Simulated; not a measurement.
# Run report: CH$_{9}$ClOSi$_{3}$, molecular dynamics (part 1 of 5)

CH$_{9}$ClOSi$_{3}$, computed with RKS B3LYP-D4/6-31G.

It belongs to a series of runs on one base structure; here: dynamics from the start.

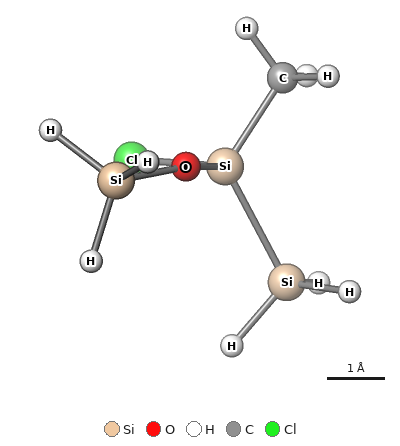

Fig. 1: The structure as given in the input (ball-and-stick view, seen at a tilt). Bond lengths as drawn: Cl–Si 2.23 Å, C–H 1.09 Å, C–Si 1.89 Å, H–Si 1.50 Å, O–Si 1.69 to 1.71 Å and Si–Si 2.37 Å.

**The input**
```yaml
crystal:
  periodic: [false, false, false]
  atoms:
    - { symbol: Si, position_ang: [-0.145263, -0.233735, -0.120541] }
    - { symbol: O, position_ang: [-0.330233, -0.470068, 1.53815] }
    - { symbol: Si, position_ang: [-1.105236, -0.329394, 3.056284] }
    - { symbol: H, position_ang: [-2.485365, -0.919491, 2.981987] }
    - { symbol: H, position_ang: [-0.283302, -1.091311, 4.051053] }
    - { symbol: H, position_ang: [-1.194213, 1.113256, 3.458942] }
    - { symbol: C, position_ang: [1.661849, 0.183539, -0.503163] }
    - { symbol: H, position_ang: [2.305956, -0.650859, -0.206653] }
    - { symbol: H, position_ang: [1.795167, 0.377007, -1.571663] }
    - { symbol: H, position_ang: [1.961756, 1.074459, 0.056443] }
    - { symbol: Cl, position_ang: [-1.325002, 1.577125, -0.669491] }
    - { symbol: Si, position_ang: [-1.109412, -2.037869, -1.310152] }
    - { symbol: H, position_ang: [-2.553821, -2.177212, -0.934936] }
    - { symbol: H, position_ang: [-0.988321, -1.79307, -2.785816] }
    - { symbol: H, position_ang: [-0.380563, -3.304876, -0.961945] }
basis:
  gaussian: { orbitals: "6-31G" }
hamiltonian:
  xc: b3lyp
  dispersion: d4
md:
  timestep: 0.5
  n_steps: 150
  ensemble: nve
  temperature: 1000.0
  initial_velocities: maxwell_boltzmann
  seed: 263148
```

Hardware: 1 thread of Intel Xeon (Granite Rapids), 192 GiB of memory available, shared host.

Command:
```bash
dft run input.yaml --threads 1 --pin off --max-ram 2048MiB --backend cpu --events-out ev --progress --plain --runs-dir out
```

**Output**
```
Engine: dft, x86_64-unknown-linux-gnu
Functional definition: B3LYP
  parameter a0 = 0.2
  parameter ax = 0.72
  parameter ac = 0.81
  exchange = (1 - a0 - ax)*slater_x + ax*b88_x + a0*exact_x
  correlation = (1 - ac)*vwn_rpa_c + ac*lyp_c
1123 factors; integrals over basis functions are off by at most 1.7e-4 eV
mean field evaluation 1: about -39377.1973 eV, gradient 6.5e1 eV
mean field evaluation 2: about -39355.5643 eV, gradient 1.2e2 eV
mean field evaluation 4: about -39385.7242 eV, gradient 5.6e0 eV
mean field evaluation 8: about -39385.8591 eV, gradient 6.7e-2 eV
mean field -39385.85912486 eV, -1447.4036261444 hartree, gradient 1.7e-5 eV, S^2 0.000000; 0 other end points of the search recorded, 0 dependent functions left out
the calculation of the forces begins
reference -39385.85945822 eV, -1447.4036383952 hartree; 41, 41 occupied and 47, 47 virtual orbitals, 1123 factors
md step     0: t =     0.00 fs  T =  1000.0 K  F+E_penalty+E_count = -39386.53894053 eV  E_kin = 1.680380 eV  conserved = -39384.85856055 eV  (26 SCF iters)
these checks for a lower state are left out or cut short: starts, cluster_reference, orbital_swaps, neighbouring_geometries, increment
1123 factors; integrals over basis functions are off by at most 1.7e-4 eV
mean field evaluation 16: about -39385.7639 eV, gradient 1.4e0 eV
mean field -39385.82994697 eV, -1447.4025538769 hartree, gradient 8.4e-6 eV, S^2 0.000000; 0 other end points of the search recorded, 0 dependent functions left out
the calculation of the forces begins
reference -39385.83028030 eV, -1447.4025661263 hartree; 41, 41 occupied and 47, 47 virtual orbitals, 1123 factors
md step     1: t =     0.50 fs  T =   982.7 K  F+E_penalty+E_count = -39386.50940845 eV  E_kin = 1.651352 eV  conserved = -39384.85805651 eV  (31 SCF iters, 3 dispersion substeps)
[... from here on the SCF iterations and repeated set-up lines of each step are left out, up to the last step ...]
md step     2: t =     1.00 fs  T =   934.8 K  F+E_penalty+E_count = -39386.42782481 eV  E_kin = 1.570805 eV  conserved = -39384.85702016 eV  (31 SCF iters, 3 dispersion substeps)
md step     3: t =     1.50 fs  T =   865.5 K  F+E_penalty+E_count = -39386.31015891 eV  E_kin = 1.454397 eV  conserved = -39384.85576156 eV  (31 SCF iters, 3 dispersion substeps)
md step     4: t =     2.00 fs  T =   786.5 K  F+E_penalty+E_count = -39386.17620580 eV  E_kin = 1.321668 eV  conserved = -39384.85453782 eV  (31 SCF iters, 3 dispersion substeps)
md step     5: t =     2.50 fs  T =   709.3 K  F+E_penalty+E_count = -39386.04537294 eV  E_kin = 1.191823 eV  conserved = -39384.85355010 eV  (31 SCF iters, 3 dispersion substeps)
md step     6: t =     3.00 fs  T =   643.0 K  F+E_penalty+E_count = -39385.93335238 eV  E_kin = 1.080403 eV  conserved = -39384.85294919 eV  (25 SCF iters, 3 dispersion substeps)
md step     7: t =     3.50 fs  T =   593.3 K  F+E_penalty+E_count = -39385.84972028 eV  E_kin = 0.996906 eV  conserved = -39384.85281471 eV  (25 SCF iters, 3 dispersion substeps)
md step     8: t =     4.00 fs  T =   561.5 K  F+E_penalty+E_count = -39385.79666122 eV  E_kin = 0.943513 eV  conserved = -39384.85314794 eV  (25 SCF iters, 3 dispersion substeps)
md step     9: t =     4.50 fs  T =   544.6 K  F+E_penalty+E_count = -39385.76898528 eV  E_kin = 0.915120 eV  conserved = -39384.85386519 eV  (31 SCF iters, 3 dispersion substeps)
md step    10: t =     5.00 fs  T =   536.0 K  F+E_penalty+E_count = -39385.75551788 eV  E_kin = 0.900713 eV  conserved = -39384.85480524 eV  (31 SCF iters, 3 dispersion substeps)
md step    11: t =     5.50 fs  T =   527.3 K  F+E_penalty+E_count = -39385.74177278 eV  E_kin = 0.886039 eV  conserved = -39384.85573381 eV  (31 SCF iters, 3 dispersion substeps)
md step    12: t =     6.00 fs  T =   510.3 K  F+E_penalty+E_count = -39385.71378213 eV  E_kin = 0.857429 eV  conserved = -39384.85635277 eV  (31 SCF iters, 3 dispersion substeps)
md step    13: t =     6.50 fs  T =   479.9 K  F+E_penalty+E_count = -39385.66283010 eV  E_kin = 0.806483 eV  conserved = -39384.85634720 eV  (30 SCF iters, 3 dispersion substeps)
md step    14: t =     7.00 fs  T =   437.2 K  F+E_penalty+E_count = -39385.59019242 eV  E_kin = 0.734660 eV  conserved = -39384.85553282 eV  (31 SCF iters, 3 dispersion substeps)
md step    15: t =     7.50 fs  T =   390.1 K  F+E_penalty+E_count = -39385.50955832 eV  E_kin = 0.655472 eV  conserved = -39384.85408601 eV  (31 SCF iters, 3 dispersion substeps)
md step    16: t =     8.00 fs  T =   351.8 K  F+E_penalty+E_count = -39385.44377355 eV  E_kin = 0.591102 eV  conserved = -39384.85267201 eV  (32 SCF iters, 3 dispersion substeps)
md step    17: t =     8.50 fs  T =   334.7 K  F+E_penalty+E_count = -39385.41450977 eV  E_kin = 0.562360 eV  conserved = -39384.85215013 eV  (28 SCF iters, 3 dispersion substeps)
md step    18: t =     9.00 fs  T =   343.2 K  F+E_penalty+E_count = -39385.42959272 eV  E_kin = 0.576694 eV  conserved = -39384.85289918 eV  (25 SCF iters, 3 dispersion substeps)
md step    19: t =     9.50 fs  T =   370.8 K  F+E_penalty+E_count = -39385.47756215 eV  E_kin = 0.623116 eV  conserved = -39384.85444619 eV  (32 SCF iters, 3 dispersion substeps)
md step    20: t =    10.00 fs  T =   403.9 K  F+E_penalty+E_count = -39385.53457383 eV  E_kin = 0.678705 eV  conserved = -39384.85586865 eV  (32 SCF iters, 3 dispersion substeps)
md step    21: t =    10.50 fs  T =   429.4 K  F+E_penalty+E_count = -39385.57803463 eV  E_kin = 0.721529 eV  conserved = -39384.85650540 eV  (31 SCF iters, 3 dispersion substeps)
md step    22: t =    11.00 fs  T =   440.7 K  F+E_penalty+E_count = -39385.59684077 eV  E_kin = 0.740580 eV  conserved = -39384.85626123 eV  (31 SCF iters, 3 dispersion substeps)
md step    23: t =    11.50 fs  T =   439.2 K  F+E_penalty+E_count = -39385.59339763 eV  E_kin = 0.737958 eV  conserved = -39384.85544003 eV  (31 SCF iters, 3 dispersion substeps)
md step    24: t =    12.00 fs  T =   431.4 K  F+E_penalty+E_count = -39385.57942600 eV  E_kin = 0.724976 eV  conserved = -39384.85445032 eV  (31 SCF iters, 3 dispersion substeps)
md step    25: t =    12.50 fs  T =   426.2 K  F+E_penalty+E_count = -39385.56978631 eV  E_kin = 0.716164 eV  conserved = -39384.85362260 eV  (33 SCF iters, 3 dispersion substeps)
md step    26: t =    13.00 fs  T =   430.9 K  F+E_penalty+E_count = -39385.57723118 eV  E_kin = 0.724080 eV  conserved = -39384.85315149 eV  (32 SCF iters, 3 dispersion substeps)
md step    27: t =    13.50 fs  T =   449.9 K  F+E_penalty+E_count = -39385.60916755 eV  E_kin = 0.756062 eV  conserved = -39384.85310520 eV  (26 SCF iters, 3 dispersion substeps)
md step    28: t =    14.00 fs  T =   483.8 K  F+E_penalty+E_count = -39385.66641059 eV  E_kin = 0.812948 eV  conserved = -39384.85346239 eV  (24 SCF iters, 3 dispersion substeps)
md step    29: t =    14.50 fs  T =   529.2 K  F+E_penalty+E_count = -39385.74343861 eV  E_kin = 0.889295 eV  conserved = -39384.85414363 eV  (31 SCF iters, 3 dispersion substeps)
md step    30: t =    15.00 fs  T =   580.0 K  F+E_penalty+E_count = -39385.82960018 eV  E_kin = 0.974555 eV  conserved = -39384.85504478 eV  (31 SCF iters, 3 dispersion substeps)
md step    31: t =    15.50 fs  T =   627.7 K  F+E_penalty+E_count = -39385.91082709 eV  E_kin = 1.054785 eV  conserved = -39384.85604167 eV  (31 SCF iters, 3 dispersion substeps)
md step    32: t =    16.00 fs  T =   663.4 K  F+E_penalty+E_count = -39385.97173242 eV  E_kin = 1.114755 eV  conserved = -39384.85697792 eV  (30 SCF iters, 3 dispersion substeps)
md step    33: t =    16.50 fs  T =   678.8 K  F+E_penalty+E_count = -39385.99825467 eV  E_kin = 1.140613 eV  conserved = -39384.85764192 eV  (31 SCF iters, 3 dispersion substeps)
md step    34: t =    17.00 fs  T =   668.5 K  F+E_penalty+E_count = -39385.98111838 eV  E_kin = 1.123354 eV  conserved = -39384.85776409 eV  (30 SCF iters, 3 dispersion substeps)
md step    35: t =    17.50 fs  T =   632.5 K  F+E_penalty+E_count = -39385.91998898 eV  E_kin = 1.062895 eV  conserved = -39384.85709388 eV  (31 SCF iters, 3 dispersion substeps)
md step    36: t =    18.00 fs  T =   578.1 K  F+E_penalty+E_count = -39385.82701048 eV  E_kin = 0.971417 eV  conserved = -39384.85559319 eV  (27 SCF iters, 3 dispersion substeps)
md step    37: t =    18.50 fs  T =   519.6 K  F+E_penalty+E_count = -39385.72677977 eV  E_kin = 0.873106 eV  conserved = -39384.85367348 eV  (32 SCF iters, 3 dispersion substeps)
md step    38: t =    19.00 fs  T =   474.5 K  F+E_penalty+E_count = -39385.64951806 eV  E_kin = 0.797318 eV  conserved = -39384.85220006 eV  (32 SCF iters, 3 dispersion substeps)
md step    39: t =    19.50 fs  T =   455.8 K  F+E_penalty+E_count = -39385.61791957 eV  E_kin = 0.765917 eV  conserved = -39384.85200243 eV  (25 SCF iters, 3 dispersion substeps)
md step    40: t =    20.00 fs  T =   465.3 K  F+E_penalty+E_count = -39385.63502351 eV  E_kin = 0.781839 eV  conserved = -39384.85318450 eV  (31 SCF iters, 3 dispersion substeps)
md step    41: t =    20.50 fs  T =   492.6 K  F+E_penalty+E_count = -39385.68279285 eV  E_kin = 0.827799 eV  conserved = -39384.85499423 eV  (31 SCF iters, 3 dispersion substeps)
md step    42: t =    21.00 fs  T =   521.7 K  F+E_penalty+E_count = -39385.73314348 eV  E_kin = 0.876705 eV  conserved = -39384.85643895 eV  (31 SCF iters, 3 dispersion substeps)
md step    43: t =    21.50 fs  T =   539.0 K  F+E_penalty+E_count = -39385.76273655 eV  E_kin = 0.905764 eV  conserved = -39384.85697209 eV  (31 SCF iters, 3 dispersion substeps)
md step    44: t =    22.00 fs  T =   538.6 K  F+E_penalty+E_count = -39385.76166606 eV  E_kin = 0.905024 eV  conserved = -39384.85664239 eV  (31 SCF iters, 3 dispersion substeps)
md step    45: t =    22.50 fs  T =   522.2 K  F+E_penalty+E_count = -39385.73336836 eV  E_kin = 0.877540 eV  conserved = -39384.85582822 eV  (31 SCF iters, 3 dispersion substeps)
md step    46: t =    23.00 fs  T =   496.5 K  F+E_penalty+E_count = -39385.68923699 eV  E_kin = 0.834303 eV  conserved = -39384.85493446 eV  (31 SCF iters, 3 dispersion substeps)
md step    47: t =    23.50 fs  T =   469.1 K  F+E_penalty+E_count = -39385.64249411 eV  E_kin = 0.788274 eV  conserved = -39384.85421964 eV  (31 SCF iters, 3 dispersion substeps)
md step    48: t =    24.00 fs  T =   446.5 K  F+E_penalty+E_count = -39385.60402565 eV  E_kin = 0.750248 eV  conserved = -39384.85377794 eV  (31 SCF iters, 3 dispersion substeps)
md step    49: t =    24.50 fs  T =   432.7 K  F+E_penalty+E_count = -39385.58068356 eV  E_kin = 0.727085 eV  conserved = -39384.85359818 eV  (30 SCF iters, 3 dispersion substeps)
md step    50: t =    25.00 fs  T =   429.5 K  F+E_penalty+E_count = -39385.57527597 eV  E_kin = 0.721643 eV  conserved = -39384.85363330 eV  (31 SCF iters, 3 dispersion substeps)
md step    51: t =    25.50 fs  T =   436.4 K  F+E_penalty+E_count = -39385.58718378 eV  E_kin = 0.733332 eV  conserved = -39384.85385167 eV  (31 SCF iters, 3 dispersion substeps)
md step    52: t =    26.00 fs  T =   451.5 K  F+E_penalty+E_count = -39385.61289325 eV  E_kin = 0.758660 eV  conserved = -39384.85423361 eV  (33 SCF iters, 3 dispersion substeps)
md step    53: t =    26.50 fs  T =   471.1 K  F+E_penalty+E_count = -39385.64639522 eV  E_kin = 0.791646 eV  conserved = -39384.85474949 eV  (32 SCF iters, 3 dispersion substeps)
md step    54: t =    27.00 fs  T =   490.7 K  F+E_penalty+E_count = -39385.67982201 eV  E_kin = 0.824506 eV  conserved = -39384.85531607 eV  (26 SCF iters, 3 dispersion substeps)
md step    55: t =    27.50 fs  T =   505.3 K  F+E_penalty+E_count = -39385.70490728 eV  E_kin = 0.849139 eV  conserved = -39384.85576825 eV  (30 SCF iters, 3 dispersion substeps)
md step    56: t =    28.00 fs  T =   511.7 K  F+E_penalty+E_count = -39385.71565847 eV  E_kin = 0.859791 eV  conserved = -39384.85586782 eV  (31 SCF iters, 3 dispersion substeps)
md step    57: t =    28.50 fs  T =   509.7 K  F+E_penalty+E_count = -39385.71196211 eV  E_kin = 0.856559 eV  conserved = -39384.85540282 eV  (31 SCF iters, 3 dispersion substeps)
md step    58: t =    29.00 fs  T =   504.7 K  F+E_penalty+E_count = -39385.70246676 eV  E_kin = 0.848068 eV  conserved = -39384.85439908 eV  (32 SCF iters, 3 dispersion substeps)
md step    59: t =    29.50 fs  T =   506.0 K  F+E_penalty+E_count = -39385.70362792 eV  E_kin = 0.850316 eV  conserved = -39384.85331167 eV  (31 SCF iters, 3 dispersion substeps)
md step    60: t =    30.00 fs  T =   523.4 K  F+E_penalty+E_count = -39385.73244417 eV  E_kin = 0.879545 eV  conserved = -39384.85289947 eV  (32 SCF iters, 3 dispersion substeps)
md step    61: t =    30.50 fs  T =   560.3 K  F+E_penalty+E_count = -39385.79516629 eV  E_kin = 0.941503 eV  conserved = -39384.85366350 eV  (31 SCF iters, 3 dispersion substeps)
md step    62: t =    31.00 fs  T =   609.9 K  F+E_penalty+E_count = -39385.88012929 eV  E_kin = 1.024796 eV  conserved = -39384.85533334 eV  (30 SCF iters, 3 dispersion substeps)
md step    63: t =    31.50 fs  T =   657.5 K  F+E_penalty+E_count = -39385.96182827 eV  E_kin = 1.104805 eV  conserved = -39384.85702322 eV  (31 SCF iters, 3 dispersion substeps)
md step    64: t =    32.00 fs  T =   688.0 K  F+E_penalty+E_count = -39386.01394503 eV  E_kin = 1.156019 eV  conserved = -39384.85792616 eV  (30 SCF iters, 3 dispersion substeps)
md step    65: t =    32.50 fs  T =   692.6 K  F+E_penalty+E_count = -39386.02157438 eV  E_kin = 1.163779 eV  conserved = -39384.85779582 eV  (31 SCF iters, 3 dispersion substeps)
md step    66: t =    33.00 fs  T =   671.6 K  F+E_penalty+E_count = -39385.98543620 eV  E_kin = 1.128535 eV  conserved = -39384.85690125 eV  (31 SCF iters, 3 dispersion substeps)
md step    67: t =    33.50 fs  T =   632.4 K  F+E_penalty+E_count = -39385.91829370 eV  E_kin = 1.062591 eV  conserved = -39384.85570277 eV  (31 SCF iters, 3 dispersion substeps)
md step    68: t =    34.00 fs  T =   585.3 K  F+E_penalty+E_count = -39385.83813379 eV  E_kin = 0.983553 eV  conserved = -39384.85458101 eV  (31 SCF iters, 3 dispersion substeps)
md step    69: t =    34.50 fs  T =   540.6 K  F+E_penalty+E_count = -39385.76222056 eV  E_kin = 0.908477 eV  conserved = -39384.85374367 eV  (32 SCF iters, 3 dispersion substeps)
md step    70: t =    35.00 fs  T =   506.1 K  F+E_penalty+E_count = -39385.70364933 eV  E_kin = 0.850393 eV  conserved = -39384.85325659 eV  (31 SCF iters, 3 dispersion substeps)
md step    71: t =    35.50 fs  T =   486.2 K  F+E_penalty+E_count = -39385.67008861 eV  E_kin = 0.816977 eV  conserved = -39384.85311123 eV  (27 SCF iters, 3 dispersion substeps)
md step    72: t =    36.00 fs  T =   482.3 K  F+E_penalty+E_count = -39385.66376772 eV  E_kin = 0.810496 eV  conserved = -39384.85327172 eV  (26 SCF iters, 3 dispersion substeps)
md step    73: t =    36.50 fs  T =   492.9 K  F+E_penalty+E_count = -39385.68200441 eV  E_kin = 0.828313 eV  conserved = -39384.85369133 eV  (31 SCF iters, 3 dispersion substeps)
md step    74: t =    37.00 fs  T =   514.0 K  F+E_penalty+E_count = -39385.71797274 eV  E_kin = 0.863658 eV  conserved = -39384.85431441 eV  (31 SCF iters, 3 dispersion substeps)
md step    75: t =    37.50 fs  T =   539.5 K  F+E_penalty+E_count = -39385.76168108 eV  E_kin = 0.906619 eV  conserved = -39384.85506214 eV  (31 SCF iters, 3 dispersion substeps)
md step    76: t =    38.00 fs  T =   562.7 K  F+E_penalty+E_count = -39385.80136002 eV  E_kin = 0.945550 eV  conserved = -39384.85581030 eV  (31 SCF iters, 3 dispersion substeps)
md step    77: t =    38.50 fs  T =   576.8 K  F+E_penalty+E_count = -39385.82560464 eV  E_kin = 0.969244 eV  conserved = -39384.85636029 eV  (31 SCF iters, 3 dispersion substeps)
md step    78: t =    39.00 fs  T =   577.3 K  F+E_penalty+E_count = -39385.82654750 eV  E_kin = 0.970083 eV  conserved = -39384.85646450 eV  (32 SCF iters, 3 dispersion substeps)
md step    79: t =    39.50 fs  T =   563.9 K  F+E_penalty+E_count = -39385.80358472 eV  E_kin = 0.947644 eV  conserved = -39384.85594102 eV  (31 SCF iters, 3 dispersion substeps)
md step    80: t =    40.00 fs  T =   542.1 K  F+E_penalty+E_count = -39385.76579460 eV  E_kin = 0.910915 eV  conserved = -39384.85487978 eV  (32 SCF iters, 3 dispersion substeps)
md step    81: t =    40.50 fs  T =   521.5 K  F+E_penalty+E_count = -39385.73005062 eV  E_kin = 0.876266 eV  conserved = -39384.85378475 eV  (32 SCF iters, 3 dispersion substeps)
md step    82: t =    41.00 fs  T =   511.7 K  F+E_penalty+E_count = -39385.71318961 eV  E_kin = 0.859836 eV  conserved = -39384.85335350 eV  (32 SCF iters, 3 dispersion substeps)
md step    83: t =    41.50 fs  T =   516.4 K  F+E_penalty+E_count = -39385.72172053 eV  E_kin = 0.867796 eV  conserved = -39384.85392434 eV  (31 SCF iters, 3 dispersion substeps)
md step    84: t =    42.00 fs  T =   530.8 K  F+E_penalty+E_count = -39385.74704256 eV  E_kin = 0.891933 eV  conserved = -39384.85510957 eV  (31 SCF iters, 3 dispersion substeps)
md step    85: t =    42.50 fs  T =   544.5 K  F+E_penalty+E_count = -39385.77111050 eV  E_kin = 0.915000 eV  conserved = -39384.85611095 eV  (30 SCF iters, 3 dispersion substeps)
md step    86: t =    43.00 fs  T =   548.5 K  F+E_penalty+E_count = -39385.77811767 eV  E_kin = 0.921741 eV  conserved = -39384.85637656 eV  (31 SCF iters, 3 dispersion substeps)
md step    87: t =    43.50 fs  T =   539.7 K  F+E_penalty+E_count = -39385.76289414 eV  E_kin = 0.906972 eV  conserved = -39384.85592172 eV  (31 SCF iters, 3 dispersion substeps)
md step    88: t =    44.00 fs  T =   521.3 K  F+E_penalty+E_count = -39385.73113972 eV  E_kin = 0.875994 eV  conserved = -39384.85514617 eV  (30 SCF iters, 3 dispersion substeps)
md step    89: t =    44.50 fs  T =   499.5 K  F+E_penalty+E_count = -39385.69379826 eV  E_kin = 0.839331 eV  conserved = -39384.85446706 eV  (27 SCF iters, 3 dispersion substeps)
md step    90: t =    45.00 fs  T =   480.1 K  F+E_penalty+E_count = -39385.66083974 eV  E_kin = 0.806747 eV  conserved = -39384.85409300 eV  (30 SCF iters, 3 dispersion substeps)
md step    91: t =    45.50 fs  T =   466.5 K  F+E_penalty+E_count = -39385.63792394 eV  E_kin = 0.783904 eV  conserved = -39384.85401984 eV  (32 SCF iters, 3 dispersion substeps)
md step    92: t =    46.00 fs  T =   459.4 K  F+E_penalty+E_count = -39385.62619851 eV  E_kin = 0.772048 eV  conserved = -39384.85415026 eV  (31 SCF iters, 3 dispersion substeps)
```

Cost: the B3LYP-D4/6-31G dynamics run behind this (15 atoms in its input) needed 12 min of wall time on one thread of Intel Xeon 6975P-C (Granite Rapids). The machine was shared with other jobs. The program was a development build.
